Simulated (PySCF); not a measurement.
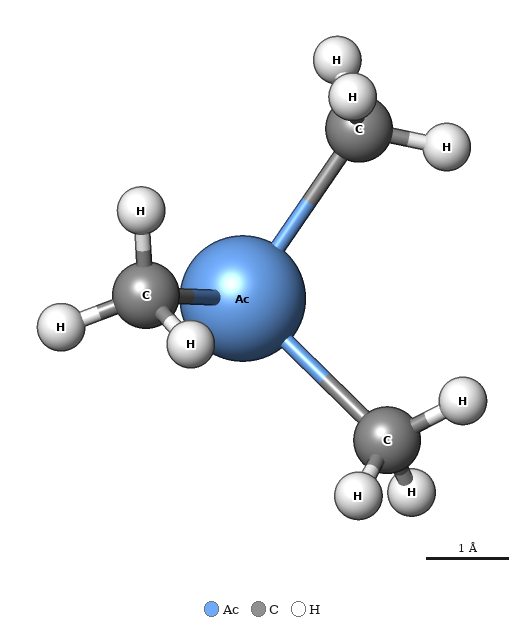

*The structure as given in the input (ball-and-stick view, seen at a tilt). Sticks mark near contacts.*

Bond lengths as drawn: Ac–C 2.55 Å and C–H 1.11 to 1.12 Å.

**Run report: C₃H₉Ac, single-point calculation**

- system: C₃H₉Ac (Ac(CH3)3)
- method: RKS PBE, Ac Stuttgart RSC 1997 with ECP60, C def2-SVP, H def2-SVP; non-relativistic Hamiltonian with a scalar-relativistic core potential; density fitting (PySCF 2.14.0)

It belongs to a series of runs on one base structure; here: finer grid at the relaxed geometry.

Input file
```python
mol = gto.M(atom='''
Ac     0.00000     0.00000    -1.20566
C      2.22571     0.00619     0.03944
H      3.10096     0.30695    -0.58467
H      2.19896     0.70630     0.90668
H      2.45597    -1.00466     0.45095
C     -1.11822     1.92442     0.03944
H     -1.81631     2.53203    -0.58467
H     -1.71115     1.55120     0.90668
H     -0.35793     2.62926     0.45095
C     -1.10749    -1.93062     0.03944
H     -1.28465    -2.83898    -0.58467
H     -0.48781    -2.25750     0.90668
H     -2.09805    -1.62461     0.45095''',
    basis={'Ac': 'Stuttgart RSC 1997', 'C': 'def2-SVP', 'H': 'def2-SVP'},
    ecp={'Ac': 'Stuttgart RSC 1997'},
    charge=0, spin=0)
mf = dft.RKS(mol, xc='PBE')
mf.grids.atom_grid = (75, 302)  # f atoms: at least (60, 302), unpruned
mf = mf.density_fit()  # Ac AutoAux, C def2-universal-JKFIT, H def2-universal-JKFIT
mf.conv_tol = 1e-09; mf.max_cycle = 55
mf.kernel(dm0)
```

The script is an equivalent of the set-up of the self-consistent field. The run itself was carried out by a driver, which started from the orbitals of the step before it where there was one and computed the further properties.

Run on 4 threads of Arm Neoverse V1, 24 GiB of memory available, shared host.

Run as:
```bash
OMP_NUM_THREADS=4 python <driver script>
```

Log
```
init E= -495.049442518555
  HOMO = -0.175463256809096  LUMO = -0.072654270127865  gap/eV = 2.79758
cycle= 1 E= -495.04944257214  delta_E= -5.36e-08  |g|= 4.51e-05  |ddm|= 0.0547
  HOMO = -0.175463287225264  LUMO = -0.0726491413136188  gap/eV = 2.79772
cycle= 2 E= -495.049442571412  delta_E= 7.28e-10  |g|= 5.95e-05  |ddm|= 0.000453
  HOMO = -0.175460861564335  LUMO = -0.0726517560662749  gap/eV = 2.79758
cycle= 3 E= -495.049442572481  delta_E= -1.07e-09  |g|= 2.25e-05  |ddm|= 0.000154
  HOMO = -0.175462909900269  LUMO = -0.0726522177972448  gap/eV = 2.79762
cycle= 4 E= -495.04944257261  delta_E= -1.29e-10  |g|= 4.71e-06  |ddm|= 6.51e-05
  HOMO = -0.17546182771691  LUMO = -0.0726514806968339  gap/eV = 2.79761
Extra cycle  E= -495.049442572604  delta_E= 6.03e-12  |g|= 6.08e-06  |ddm|= 3.03e-05
converged SCF energy = -495.049442572604
```

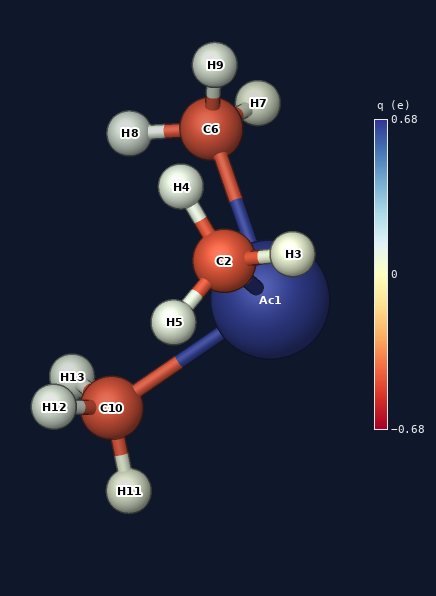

*Mulliken charges, as the colour of each atom (ball-and-stick view, seen at an oblique angle; atoms are numbered from 1 in the order of the input).*

By element: Ac +0.65, C −0.45 and H +0.06 to +0.09 e.

Summary

| quantity | value |
| --- | --- |
| outcome | converged |
| total energy | −495.049443 hartree |
| HOMO | −4.77 eV |
| LUMO | −1.98 eV |
| largest force (length of the vector) | 0.013 eV/Å |
| dipole moment | 4.95 D |
| wall time | 30 s (CPU time 2 min) |
| peak memory | 4.3 GiB |
